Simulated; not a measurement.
# Run report: Si5H12O, molecular dynamics (part 1 of 3)

Si5H12O, computed with RKS PBE0/STO-3G.

It belongs to a series of runs on one base structure; here: dynamics from the start. Figures and captions count atoms from 1; the log counts them from 0 in places.

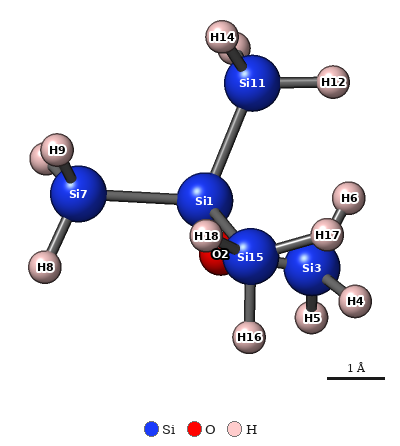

**Figure 1.** The starting structure (ball-and-stick view, seen at a tilt; atoms are numbered from 1 in the order of the input). Bond lengths as drawn: H–Si 1.44 to 1.45 Å, O–Si 1.70 to 1.72 Å and Si–Si 2.26 to 2.27 Å.

**Summary**

| quantity | value |
| --- | --- |
| outcome | finished |
| mean temperature over the second half | 699 K |
| trajectory | 84 steps, 42 fs |
| ensemble | nve |
| temperature in the input | 1500.0 K |
| time step | 0.5 fs |
| potential energy (last step) | −41127.9312 eV |
| mean-field energy (last step) | −41127.9312 eV |
| largest force (length of the vector) (last step) | 1.845 eV/Å |
| hardware | 1 thread of Intel Xeon @ 2.50GHz (Skylake/Cascade Lake), 189 GiB of memory available, shared host |
| wall time | 18 min |
| peak memory | 0.19 GiB |

**Remarks**

So short a trajectory is not equilibrated.

**The input**
```yaml
crystal:
  periodic: [false, false, false]
  atoms:
    - { symbol: Si, position_ang: [-0.003271, -0.113423, 0.052851] }
    - { symbol: O, position_ang: [0.058512, -0.308488, 1.762958] }
    - { symbol: Si, position_ang: [-1.430016, -0.328369, 2.584683] }
    - { symbol: H, position_ang: [-2.32189, -1.35264, 2.076909] }
    - { symbol: H, position_ang: [-1.13408, -0.597101, 3.971797] }
    - { symbol: H, position_ang: [-2.120404, 0.942176, 2.480994] }
    - { symbol: Si, position_ang: [2.163905, -0.071668, -0.584186] }
    - { symbol: H, position_ang: [2.846159, -1.298251, -0.246019] }
    - { symbol: H, position_ang: [2.257749, 0.098179, -2.015164] }
    - { symbol: H, position_ang: [2.881663, 1.019661, 0.03083] }
    - { symbol: Si, position_ang: [-1.000907, 1.824966, -0.572651] }
    - { symbol: H, position_ang: [-2.434891, 1.782163, -0.407437] }
    - { symbol: H, position_ang: [-0.50621, 2.954933, 0.177934] }
    - { symbol: H, position_ang: [-0.736697, 2.079214, -1.969436] }
    - { symbol: Si, position_ang: [-1.052257, -1.851204, -0.96185] }
    - { symbol: H, position_ang: [-0.870315, -3.084836, -0.233511] }
    - { symbol: H, position_ang: [-2.472746, -1.629411, -1.098962] }
    - { symbol: H, position_ang: [-0.517905, -2.046502, -2.289241] }
basis:
  gaussian: { orbitals: STO-3G }
hamiltonian:
  xc: pbe0
md:
  timestep: 0.5
  n_steps: 84
  ensemble: nve
  temperature: 1500.0
  initial_velocities: maxwell_boltzmann
  seed: 16315
  masses: [{ species: H, mass: 2.014 }]
```

Command:
```bash
dft run input.yaml --threads 1 --pin off --max-ram 2048MiB --backend cpu --events-out ev --progress --plain --runs-dir out
```

**What the program printed**
```
Engine: dft, x86_64-unknown-linux-gnu
Functional definition: PBE0
  parameter a = 0.25
  parameter kappa = 0.804
  parameter beta = 0.06672455060314922
  exchange = (1 - a)*pbe_x(kappa = kappa, mu = beta*pi^2/3) + a*exact_x
  correlation = pbe_c(beta = beta)
816 factors; integrals over basis functions are off by at most 1.4e-5 eV
mean field evaluation 1: about -41125.7237 eV, gradient 3.3e1 eV
mean field evaluation 2: about -41123.0308 eV, gradient 4.8e1 eV
mean field evaluation 4: about -41129.4542 eV, gradient 1.2e0 eV
mean field evaluation 8: about -41129.4191 eV, gradient 2.1e-3 eV
mean field -41129.41914135 eV, -1511.4782749230 hartree, gradient 1.3e-5 eV, S^2 0.000000; 0 other end points of the search recorded, 0 dependent functions left out
the calculation of the forces begins
reference -41129.41916386 eV, -1511.4782757502 hartree; 45, 45 occupied and 17, 17 virtual orbitals, 816 factors
md step     0: t =     0.00 fs  T =  1500.0 K  F+E_penalty+E_count = -41129.41914135 eV  E_kin = 3.102240 eV  conserved = -41126.31690137 eV  (21 SCF iters)
these checks for a lower state are left out or cut short: starts, cluster_reference, orbital_swaps, neighbouring_geometries, increment
816 factors; integrals over basis functions are off by at most 1.4e-5 eV
mean field evaluation 16: about -41129.3990 eV, gradient 7.8e-2 eV
mean field -41129.39906102 eV, -1511.4775369844 hartree, gradient 5.3e-5 eV, S^2 0.000000; 0 other end points of the search recorded, 0 dependent functions left out
the calculation of the forces begins
reference -41129.39908357 eV, -1511.4775378132 hartree; 45, 45 occupied and 17, 17 virtual orbitals, 816 factors
md step     1: t =     0.50 fs  T =  1490.4 K  F+E_penalty+E_count = -41129.39906102 eV  E_kin = 3.082309 eV  conserved = -41126.31675199 eV  (22 SCF iters)
[... from here on the SCF iterations and repeated set-up lines of each step are left out, up to the last step ...]
md step     2: t =     1.00 fs  T =  1462.5 K  F+E_penalty+E_count = -41129.34109302 eV  E_kin = 3.024712 eV  conserved = -41126.31638119 eV  (22 SCF iters)
md step     3: t =     1.50 fs  T =  1419.2 K  F+E_penalty+E_count = -41129.25101501 eV  E_kin = 2.935175 eV  conserved = -41126.31583970 eV  (22 SCF iters)
md step     4: t =     2.00 fs  T =  1364.6 K  F+E_penalty+E_count = -41129.13732214 eV  E_kin = 2.822124 eV  conserved = -41126.31519792 eV  (22 SCF iters)
md step     5: t =     2.50 fs  T =  1303.4 K  F+E_penalty+E_count = -41129.01011855 eV  E_kin = 2.695582 eV  conserved = -41126.31453691 eV  (22 SCF iters)
md step     6: t =     3.00 fs  T =  1240.7 K  F+E_penalty+E_count = -41128.87984484 eV  E_kin = 2.565906 eV  conserved = -41126.31393927 eV  (22 SCF iters)
md step     7: t =     3.50 fs  T =  1181.0 K  F+E_penalty+E_count = -41128.75599851 eV  E_kin = 2.442529 eV  conserved = -41126.31346961 eV  (22 SCF iters)
md step     8: t =     4.00 fs  T =  1128.0 K  F+E_penalty+E_count = -41128.64606238 eV  E_kin = 2.332886 eV  conserved = -41126.31317588 eV  (22 SCF iters)
md step     9: t =     4.50 fs  T =  1083.9 K  F+E_penalty+E_count = -41128.55476368 eV  E_kin = 2.241689 eV  conserved = -41126.31307475 eV  (22 SCF iters)
md step    10: t =     5.00 fs  T =  1049.6 K  F+E_penalty+E_count = -41128.48379164 eV  E_kin = 2.170638 eV  conserved = -41126.31315397 eV  (22 SCF iters)
md step    11: t =     5.50 fs  T =  1024.4 K  F+E_penalty+E_count = -41128.43196627 eV  E_kin = 2.118588 eV  conserved = -41126.31337846 eV  (22 SCF iters)
md step    12: t =     6.00 fs  T =  1006.7 K  F+E_penalty+E_count = -41128.39577506 eV  E_kin = 2.082075 eV  conserved = -41126.31370055 eV  (22 SCF iters)
md step    13: t =     6.50 fs  T =   994.1 K  F+E_penalty+E_count = -41128.37012479 eV  E_kin = 2.056056 eV  conserved = -41126.31406867 eV  (22 SCF iters)
md step    14: t =     7.00 fs  T =   983.8 K  F+E_penalty+E_count = -41128.34915252 eV  E_kin = 2.034717 eV  conserved = -41126.31443575 eV  (22 SCF iters)
md step    15: t =     7.50 fs  T =   972.9 K  F+E_penalty+E_count = -41128.32697269 eV  E_kin = 2.012207 eV  conserved = -41126.31476576 eV  (23 SCF iters)
md step    16: t =     8.00 fs  T =   959.0 K  F+E_penalty+E_count = -41128.29829310 eV  E_kin = 1.983262 eV  conserved = -41126.31503064 eV  (22 SCF iters)
md step    17: t =     8.50 fs  T =   939.8 K  F+E_penalty+E_count = -41128.25890599 eV  E_kin = 1.943702 eV  conserved = -41126.31520410 eV  (23 SCF iters)
md step    18: t =     9.00 fs  T =   914.3 K  F+E_penalty+E_count = -41128.20610516 eV  E_kin = 1.890838 eV  conserved = -41126.31526733 eV  (22 SCF iters)
md step    19: t =     9.50 fs  T =   881.9 K  F+E_penalty+E_count = -41128.13903243 eV  E_kin = 1.823834 eV  conserved = -41126.31519890 eV  (23 SCF iters)
md step    20: t =    10.00 fs  T =   843.3 K  F+E_penalty+E_count = -41128.05898470 eV  E_kin = 1.743999 eV  conserved = -41126.31498521 eV  (23 SCF iters)
md step    21: t =    10.50 fs  T =   800.2 K  F+E_penalty+E_count = -41127.96960089 eV  E_kin = 1.654974 eV  conserved = -41126.31462675 eV  (23 SCF iters)
md step    22: t =    11.00 fs  T =   755.6 K  F+E_penalty+E_count = -41127.87682800 eV  E_kin = 1.562686 eV  conserved = -41126.31414197 eV  (23 SCF iters)
md step    23: t =    11.50 fs  T =   713.2 K  F+E_penalty+E_count = -41127.78855537 eV  E_kin = 1.474976 eV  conserved = -41126.31357936 eV  (23 SCF iters)
md step    24: t =    12.00 fs  T =   677.3 K  F+E_penalty+E_count = -41127.71381326 eV  E_kin = 1.400794 eV  conserved = -41126.31301953 eV  (23 SCF iters)
md step    25: t =    12.50 fs  T =   652.3 K  F+E_penalty+E_count = -41127.66153500 eV  E_kin = 1.348980 eV  conserved = -41126.31255514 eV  (20 SCF iters)
md step    26: t =    13.00 fs  T =   641.5 K  F+E_penalty+E_count = -41127.63907060 eV  E_kin = 1.326790 eV  conserved = -41126.31228069 eV  (20 SCF iters)
md step    27: t =    13.50 fs  T =   647.2 K  F+E_penalty+E_count = -41127.65072432 eV  E_kin = 1.338457 eV  conserved = -41126.31226750 eV  (20 SCF iters)
md step    28: t =    14.00 fs  T =   669.3 K  F+E_penalty+E_count = -41127.69669047 eV  E_kin = 1.384157 eV  conserved = -41126.31253369 eV  (20 SCF iters)
md step    29: t =    14.50 fs  T =   705.8 K  F+E_penalty+E_count = -41127.77273539 eV  E_kin = 1.459687 eV  conserved = -41126.31304820 eV  (20 SCF iters)
md step    30: t =    15.00 fs  T =   752.8 K  F+E_penalty+E_count = -41127.87071432 eV  E_kin = 1.556988 eV  conserved = -41126.31372633 eV  (23 SCF iters)
md step    31: t =    15.50 fs  T =   805.3 K  F+E_penalty+E_count = -41127.97985913 eV  E_kin = 1.665401 eV  conserved = -41126.31445764 eV  (23 SCF iters)
md step    32: t =    16.00 fs  T =   857.5 K  F+E_penalty+E_count = -41128.08849891 eV  E_kin = 1.773369 eV  conserved = -41126.31512957 eV  (23 SCF iters)
md step    33: t =    16.50 fs  T =   904.3 K  F+E_penalty+E_count = -41128.18584007 eV  E_kin = 1.870180 eV  conserved = -41126.31566015 eV  (23 SCF iters)
md step    34: t =    17.00 fs  T =   941.6 K  F+E_penalty+E_count = -41128.26338895 eV  E_kin = 1.947420 eV  conserved = -41126.31596938 eV  (23 SCF iters)
md step    35: t =    17.50 fs  T =   967.0 K  F+E_penalty+E_count = -41128.31595835 eV  E_kin = 1.999911 eV  conserved = -41126.31604759 eV  (23 SCF iters)
md step    36: t =    18.00 fs  T =   979.6 K  F+E_penalty+E_count = -41128.34198937 eV  E_kin = 2.026064 eV  conserved = -41126.31592494 eV  (23 SCF iters)
md step    37: t =    18.50 fs  T =   980.4 K  F+E_penalty+E_count = -41128.34329920 eV  E_kin = 2.027685 eV  conserved = -41126.31561375 eV  (23 SCF iters)
md step    38: t =    19.00 fs  T =   971.6 K  F+E_penalty+E_count = -41128.32452848 eV  E_kin = 2.009339 eV  conserved = -41126.31518994 eV  (22 SCF iters)
md step    39: t =    19.50 fs  T =   956.1 K  F+E_penalty+E_count = -41128.29213186 eV  E_kin = 1.977407 eV  conserved = -41126.31472440 eV  (23 SCF iters)
md step    40: t =    20.00 fs  T =   937.5 K  F+E_penalty+E_count = -41128.25327993 eV  E_kin = 1.938991 eV  conserved = -41126.31428877 eV  (23 SCF iters)
md step    41: t =    20.50 fs  T =   919.1 K  F+E_penalty+E_count = -41128.21473807 eV  E_kin = 1.900791 eV  conserved = -41126.31394703 eV  (23 SCF iters)
md step    42: t =    21.00 fs  T =   903.3 K  F+E_penalty+E_count = -41128.18188615 eV  E_kin = 1.868146 eV  conserved = -41126.31374061 eV  (23 SCF iters)
md step    43: t =    21.50 fs  T =   891.8 K  F+E_penalty+E_count = -41128.15803786 eV  E_kin = 1.844351 eV  conserved = -41126.31368710 eV  (23 SCF iters)
md step    44: t =    22.00 fs  T =   885.0 K  F+E_penalty+E_count = -41128.14413921 eV  E_kin = 1.830360 eV  conserved = -41126.31377918 eV  (23 SCF iters)
md step    45: t =    22.50 fs  T =   882.4 K  F+E_penalty+E_count = -41128.13886974 eV  E_kin = 1.824881 eV  conserved = -41126.31398838 eV  (23 SCF iters)
md step    46: t =    23.00 fs  T =   882.3 K  F+E_penalty+E_count = -41128.13907891 eV  E_kin = 1.824807 eV  conserved = -41126.31427176 eV  (23 SCF iters)
md step    47: t =    23.50 fs  T =   882.8 K  F+E_penalty+E_count = -41128.14043396 eV  E_kin = 1.825850 eV  conserved = -41126.31458424 eV  (23 SCF iters)
md step    48: t =    24.00 fs  T =   881.6 K  F+E_penalty+E_count = -41128.13812077 eV  E_kin = 1.823235 eV  conserved = -41126.31488550 eV  (23 SCF iters)
md step    49: t =    24.50 fs  T =   876.3 K  F+E_penalty+E_count = -41128.12747822 eV  E_kin = 1.812334 eV  conserved = -41126.31514427 eV  (23 SCF iters)
md step    50: t =    25.00 fs  T =   865.1 K  F+E_penalty+E_count = -41128.10449766 eV  E_kin = 1.789159 eV  conserved = -41126.31533865 eV  (23 SCF iters)
md step    51: t =    25.50 fs  T =   846.5 K  F+E_penalty+E_count = -41128.06618407 eV  E_kin = 1.750728 eV  conserved = -41126.31545652 eV  (23 SCF iters)
md step    52: t =    26.00 fs  T =   819.7 K  F+E_penalty+E_count = -41128.01080358 eV  E_kin = 1.695319 eV  conserved = -41126.31548478 eV  (23 SCF iters)
md step    53: t =    26.50 fs  T =   784.6 K  F+E_penalty+E_count = -41127.93809088 eV  E_kin = 1.622679 eV  conserved = -41126.31541236 eV  (23 SCF iters)
md step    54: t =    27.00 fs  T =   741.8 K  F+E_penalty+E_count = -41127.84942857 eV  E_kin = 1.534199 eV  conserved = -41126.31522982 eV  (23 SCF iters)
md step    55: t =    27.50 fs  T =   692.9 K  F+E_penalty+E_count = -41127.74799305 eV  E_kin = 1.433062 eV  conserved = -41126.31493127 eV  (23 SCF iters)
md step    56: t =    28.00 fs  T =   640.3 K  F+E_penalty+E_count = -41127.63881353 eV  E_kin = 1.324289 eV  conserved = -41126.31452455 eV  (23 SCF iters)
md step    57: t =    28.50 fs  T =   587.3 K  F+E_penalty+E_count = -41127.52862972 eV  E_kin = 1.214598 eV  conserved = -41126.31403141 eV  (23 SCF iters)
md step    58: t =    29.00 fs  T =   537.7 K  F+E_penalty+E_count = -41127.42546936 eV  E_kin = 1.111968 eV  conserved = -41126.31350159 eV  (23 SCF iters)
md step    59: t =    29.50 fs  T =   495.5 K  F+E_penalty+E_count = -41127.33785336 eV  E_kin = 1.024844 eV  conserved = -41126.31300886 eV  (23 SCF iters)
md step    60: t =    30.00 fs  T =   464.7 K  F+E_penalty+E_count = -41127.27366508 eV  E_kin = 0.961035 eV  conserved = -41126.31263057 eV  (20 SCF iters)
md step    61: t =    30.50 fs  T =   448.0 K  F+E_penalty+E_count = -41127.23887862 eV  E_kin = 0.926435 eV  conserved = -41126.31244373 eV  (20 SCF iters)
md step    62: t =    31.00 fs  T =   446.7 K  F+E_penalty+E_count = -41127.23638438 eV  E_kin = 0.923881 eV  conserved = -41126.31250361 eV  (20 SCF iters)
md step    63: t =    31.50 fs  T =   460.5 K  F+E_penalty+E_count = -41127.26522876 eV  E_kin = 0.952419 eV  conserved = -41126.31281019 eV  (20 SCF iters)
md step    64: t =    32.00 fs  T =   487.0 K  F+E_penalty+E_count = -41127.32056832 eV  E_kin = 1.007247 eV  conserved = -41126.31332095 eV  (20 SCF iters)
md step    65: t =    32.50 fs  T =   522.4 K  F+E_penalty+E_count = -41127.39435397 eV  E_kin = 1.080403 eV  conserved = -41126.31395074 eV  (23 SCF iters)
md step    66: t =    33.00 fs  T =   561.9 K  F+E_penalty+E_count = -41127.47665268 eV  E_kin = 1.162058 eV  conserved = -41126.31459460 eV  (23 SCF iters)
md step    67: t =    33.50 fs  T =   600.6 K  F+E_penalty+E_count = -41127.55729157 eV  E_kin = 1.242144 eV  conserved = -41126.31514727 eV  (23 SCF iters)
md step    68: t =    34.00 fs  T =   634.4 K  F+E_penalty+E_count = -41127.62748282 eV  E_kin = 1.311954 eV  conserved = -41126.31552876 eV  (23 SCF iters)
md step    69: t =    34.50 fs  T =   660.2 K  F+E_penalty+E_count = -41127.68109660 eV  E_kin = 1.365404 eV  conserved = -41126.31569224 eV  (23 SCF iters)
md step    70: t =    35.00 fs  T =   676.8 K  F+E_penalty+E_count = -41127.71540016 eV  E_kin = 1.399768 eV  conserved = -41126.31563215 eV  (23 SCF iters)
md step    71: t =    35.50 fs  T =   684.6 K  F+E_penalty+E_count = -41127.73117338 eV  E_kin = 1.415796 eV  conserved = -41126.31537742 eV  (23 SCF iters)
md step    72: t =    36.00 fs  T =   685.3 K  F+E_penalty+E_count = -41127.73225067 eV  E_kin = 1.417262 eV  conserved = -41126.31498908 eV  (23 SCF iters)
md step    73: t =    36.50 fs  T =   681.8 K  F+E_penalty+E_count = -41127.72458305 eV  E_kin = 1.410037 eV  conserved = -41126.31454639 eV  (23 SCF iters)
md step    74: t =    37.00 fs  T =   677.4 K  F+E_penalty+E_count = -41127.71500268 eV  E_kin = 1.400868 eV  conserved = -41126.31413446 eV  (23 SCF iters)
md step    75: t =    37.50 fs  T =   675.0 K  F+E_penalty+E_count = -41127.70989882 eV  E_kin = 1.396072 eV  conserved = -41126.31382685 eV  (23 SCF iters)
md step    76: t =    38.00 fs  T =   677.1 K  F+E_penalty+E_count = -41127.71405577 eV  E_kin = 1.400380 eV  conserved = -41126.31367605 eV  (23 SCF iters)
md step    77: t =    38.50 fs  T =   684.7 K  F+E_penalty+E_count = -41127.72984218 eV  E_kin = 1.416159 eV  conserved = -41126.31368346 eV  (23 SCF iters)
md step    78: t =    39.00 fs  T =   697.8 K  F+E_penalty+E_count = -41127.75699981 eV  E_kin = 1.443139 eV  conserved = -41126.31386068 eV  (23 SCF iters)
md step    79: t =    39.50 fs  T =   715.0 K  F+E_penalty+E_count = -41127.79280867 eV  E_kin = 1.478662 eV  conserved = -41126.31414654 eV  (23 SCF iters)
md step    80: t =    40.00 fs  T =   734.1 K  F+E_penalty+E_count = -41127.83281823 eV  E_kin = 1.518331 eV  conserved = -41126.31448720 eV  (23 SCF iters)
md step    81: t =    40.50 fs  T =   752.8 K  F+E_penalty+E_count = -41127.87168914 eV  E_kin = 1.556862 eV  conserved = -41126.31482716 eV  (23 SCF iters)
md step    82: t =    41.00 fs  T =   768.3 K  F+E_penalty+E_count = -41127.90404249 eV  E_kin = 1.588918 eV  conserved = -41126.31512493 eV  (26 SCF iters)
md step    83: t =    41.50 fs  T =   778.4 K  F+E_penalty+E_count = -41127.92511822 eV  E_kin = 1.609762 eV  conserved = -41126.31535583 eV  (26 SCF iters)
these checks for a lower state are left out or cut short: starts, cluster_reference, orbital_swaps, neighbouring_geometries, increment
817 factors; integrals over basis functions are off by at most 5.0e-5 eV
mean field -41127.93118451 eV, -1511.4235935178 hartree, gradient 8.3e-6 eV, S^2 0.000000; 0 other end points of the search recorded, 0 dependent functions left out
the calculation of the forces begins
reference -41127.93120699 eV, -1511.4235943440 hartree; 45, 45 occupied and 17, 17 virtual orbitals, 817 factors
817 factors; integrals over basis functions are off by at most 5.0e-5 eV
mean field evaluation 512: about -41127.9312 eV, gradient 8.3e-6 eV
mean field -41127.93118451 eV, -1511.4235935178 hartree, gradient 8.3e-6 eV, S^2 0.000000; 1 other end points of the search recorded, 0 dependent functions left out
the calculation of the forces begins
reference -41127.93120699 eV, -1511.4235943440 hartree; 45, 45 occupied and 17, 17 virtual orbitals, 817 factors
md step    84: t =    42.00 fs  T =   781.2 K  F+E_penalty+E_count = -41127.93118451 eV  E_kin = 1.615673 eV  conserved = -41126.31551107 eV  (23 SCF iters)
```

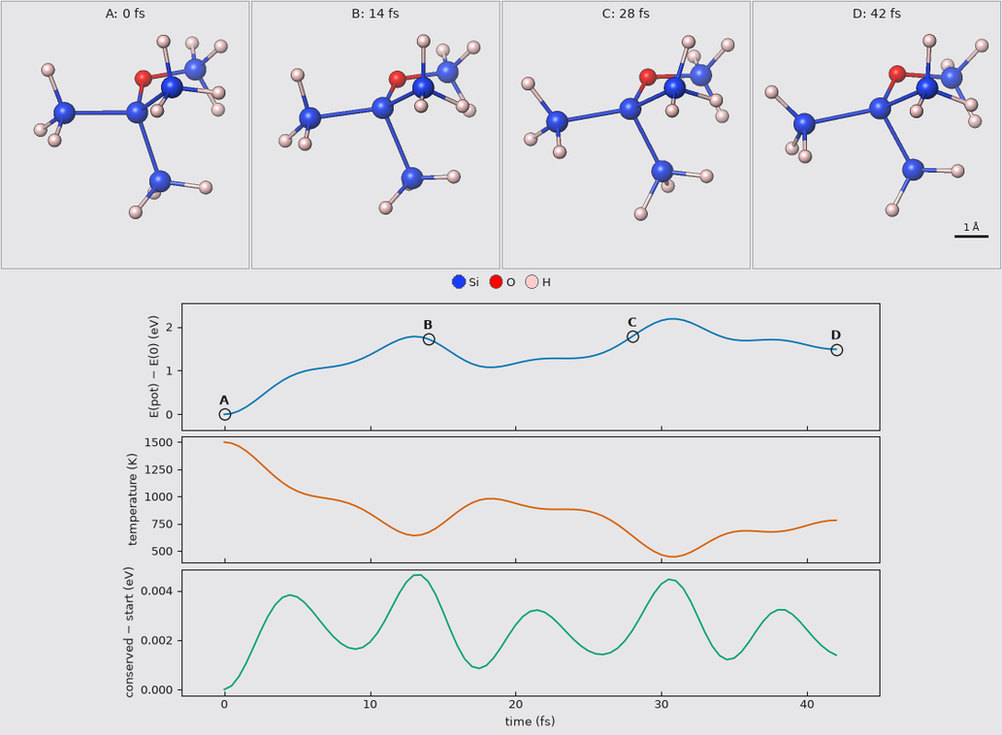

**Figure 2.** Frames of the molecular dynamics (ball-and-stick, seen at a tilt) above the curves, on which the letters mark them. The trajectory kept here has 85 frames over 42 fs. The temperature starts at 1500 K, ranges from 447 to 1500 K and averages 699 K over the second half. The potential energy ends 1.488 eV above its first value. The conserved quantity stays within 0.0046 eV. After an unweighted best fit of the last frame on the first, the root-mean-square displacement is 0.51 Å, and H10 has moved furthest (0.96 Å).
